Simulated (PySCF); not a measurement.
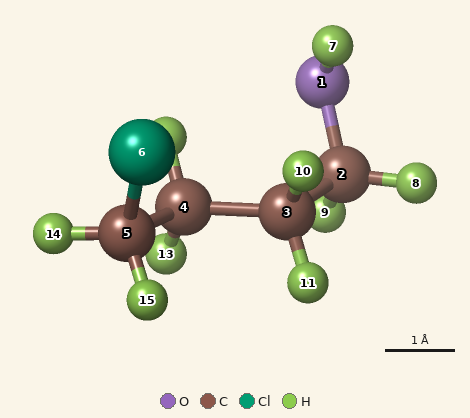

**Figure 1.** The structure as given in the input (ball-and-stick view, seen at a tilt; atoms are numbered from 1 in the order of the input). Bond lengths as drawn: C–C 1.52 to 1.53 Å, C–Cl 1.79 Å, C–H 1.09 to 1.10 Å, C–O 1.41 Å and H–O 0.96 Å.

**NMR shielding calculation, with input and output: C$_{4}$H$_{9}$ClO**

- system: C$_{4}$H$_{9}$ClO
- method: GIAO OPBE/pcSseg-1 NMR shielding, non-relativistic, gas phase (PySCF 2.14.0)

The geometry comes from this level: GFN2-xTB. Figures and captions count atoms from 1; the log counts them from 0 in places.

Input file:
```
{"job": {"kind": "nmr", "xc": "OPBE", "basis": "pcSseg-1", "pop": false}, "charge": 0, "multiplicity": 1}
O     -2.266249    -0.293302     0.513478
C     -1.741928     0.305622    -0.646012
C     -0.247312     0.611431    -0.531828
C      0.563348    -0.661944    -0.298101
C      2.028994    -0.377590    -0.022237
Cl     2.234460     0.510525     1.515207
H     -2.078698     0.279269     1.266406
H     -2.288235     1.231526    -0.880396
H     -1.921555    -0.413129    -1.449266
H     -0.085367     1.297315     0.303843
H      0.084690     1.107219    -1.445711
H      0.130339    -1.211100     0.540200
H      0.503254    -1.299983    -1.183020
H      2.599384    -1.300722     0.077517
H      2.467220     0.246821    -0.801133
```

The first line tells a small driver script what to run in PySCF; the rest is the geometry in Å.

Command:
```bash
OMP_NUM_THREADS=1 python <driver script> task.json out
```

Output:
```
coarse grid: 12640 points
cycle   1  E = -692.9493873401  dE =  3.940e-01  |g| = 7.063e-01  |ddm| = 3.287e+00
cycle   2  E = -692.7715897547  dE =  1.778e-01  |g| = 1.182e+00  |ddm| = 1.905e+00
cycle   3  E = -693.0526498588  dE = -2.811e-01  |g| = 1.261e-01  |ddm| = 1.374e+00
cycle   4  E = -693.0557118466  dE = -3.062e-03  |g| = 4.812e-02  |ddm| = 1.562e-01
cycle   5  E = -693.0561866068  dE = -4.748e-04  |g| = 1.472e-02  |ddm| = 4.883e-02
cycle   6  E = -693.0562357751  dE = -4.917e-05  |g| = 3.017e-03  |ddm| = 1.690e-02
cycle   7  E = -693.0562377653  dE = -1.990e-06  |g| = 7.872e-04  |ddm| = 4.242e-03
final grid: 116136 points
cycle   8  E = -693.0885288258  dE = -1.470e-04  |g| = 2.545e-02  |ddm| = 5.889e-02
cycle   9  E = -693.0883534896  dE =  1.753e-04  |g| = 3.906e-02  |ddm| = 4.931e-02
cycle  10  E = -693.0886298555  dE = -2.764e-04  |g| = 5.690e-03  |ddm| = 3.182e-02
cycle  11  E = -693.0886353063  dE = -5.451e-06  |g| = 8.027e-04  |ddm| = 5.495e-03
cycle  12  E = -693.0886354785  dE = -1.722e-07  |g| = 1.386e-04  |ddm| = 1.042e-03
cycle  13  E = -693.0886354828  dE = -4.246e-09  |g| = 4.776e-05  |ddm| = 1.877e-04
cycle  14  E = -693.0886354833  dE = -5.224e-10  |g| = 1.580e-05  |ddm| = 5.600e-05
```

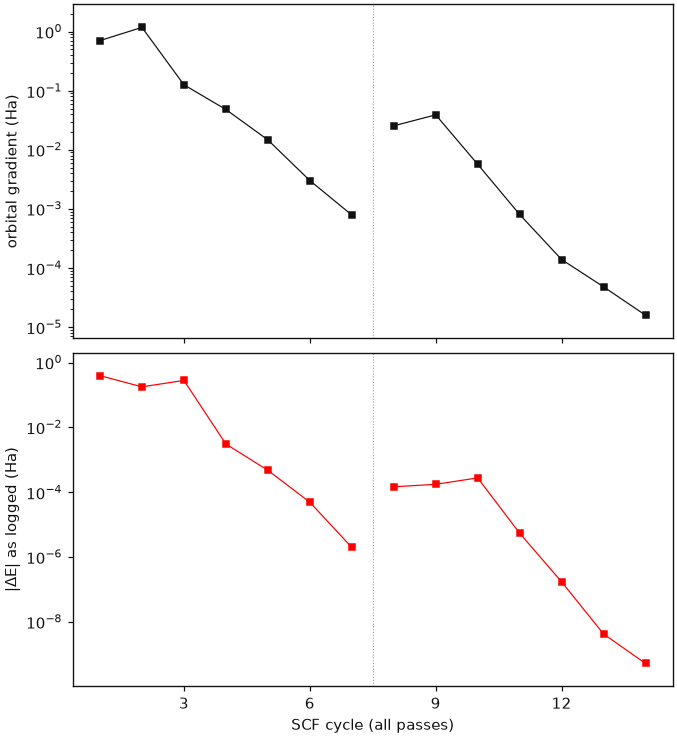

**Figure 2.** Convergence of the self-consistent field: orbital gradient and size of the energy change against the SCF cycle. The dotted line marks the change from a coarse to the final integration grid. The first 7 cycles use a coarse grid, the final grid takes over at cycle 8, and the field converges after 14 cycles in all.

```
converged SCF energy = -693.0886354833

GIAO shielding tensors (ppm)
atom      isotropic    diamagn.    paramagn.     s11        s22        s33       span
  0 O      290.006     388.369     -98.363    235.016    278.009    356.992    121.976
  1 C      121.354     242.334    -120.981     93.719    114.551    155.791     62.072
  2 C      152.612     249.920     -97.308    135.882    152.364    169.590     33.708
  3 C      155.059     248.573     -93.513    138.326    152.517    174.335     36.009
  4 C      135.414     246.403    -110.989    104.298    138.188    163.757     59.459
  5 Cl     859.137    1147.206    -288.070    681.172    819.722   1076.516    395.344
  6 H       32.245      32.327      -0.083     24.401     29.844     42.489     18.088
  7 H       27.269      28.171      -0.902     21.898     27.121     32.788     10.889
  8 H       28.056      28.715      -0.660     23.708     27.724     32.735      9.027
  9 H       29.650      31.629      -1.979     24.754     31.649     32.547      7.793
 10 H       30.425      31.686      -1.262     26.255     29.215     35.804      9.550
 11 H       29.294      31.044      -1.750     24.775     30.019     33.089      8.314
 12 H       30.150      31.263      -1.113     25.117     28.956     36.377     11.260
 13 H       27.690      28.293      -0.603     21.298     27.362     34.409     13.111
 14 H       28.158      29.012      -0.853     22.647     27.519     34.309     11.661
```

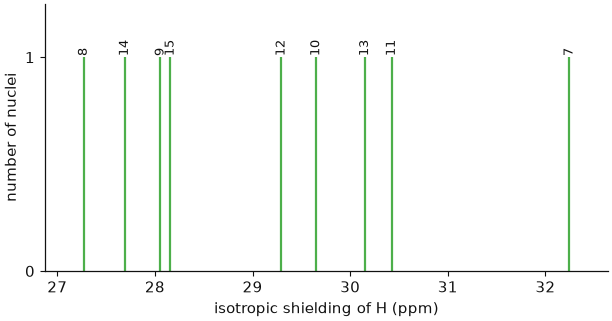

**Figure 3.** Isotropic shieldings of the hydrogen nuclei in this fixed geometry, labelled by atom number; shielding grows to the right, so chemical shift grows to the left. The least shielded is H8 (27.3 ppm), the most shielded H7 (32.2 ppm).

Results in brief:

- outcome: converged
- total energy: −693.088635 hartree
- HOMO: −6.11 eV
- LUMO: 0.04 eV
- dipole moment: 1.69 D
- isotropic shielding, O: 290.0 ppm
- isotropic shielding, C: 121.4 to 155.1 ppm
- isotropic shielding, Cl: 859.1 ppm
- isotropic shielding, H: 27.3 to 32.2 ppm
- hardware: 1 CPU thread, shared host
- wall time: 19 s
- peak memory: 0.63 GiB

Hardware: one thread of Intel Xeon Platinum 8581C. The machine was shared with other jobs.
